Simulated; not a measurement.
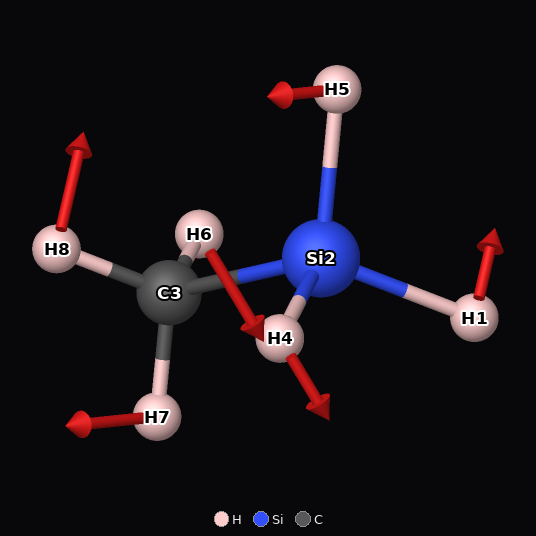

The arrows show one normal mode. Harmonic vibrations computed with RKS PBE0-D4/def2-TZVP at a stationary point of the same level.

**Describe the motion.**

A torsion or out-of-plane motion in which bond lengths and bond angles hardly change.

**Estimate its harmonic wavenumber.**

198 cm⁻¹; it is mode 1 of 18 counted from the lowest.

Time and hardware: the PBE0-D4/def2-TZVP vibrational analysis behind this (8 atoms in its input) needed 20 s of wall time on 4 threads of AMD EPYC 7R13. The host was shared with other jobs. The program was a development build.
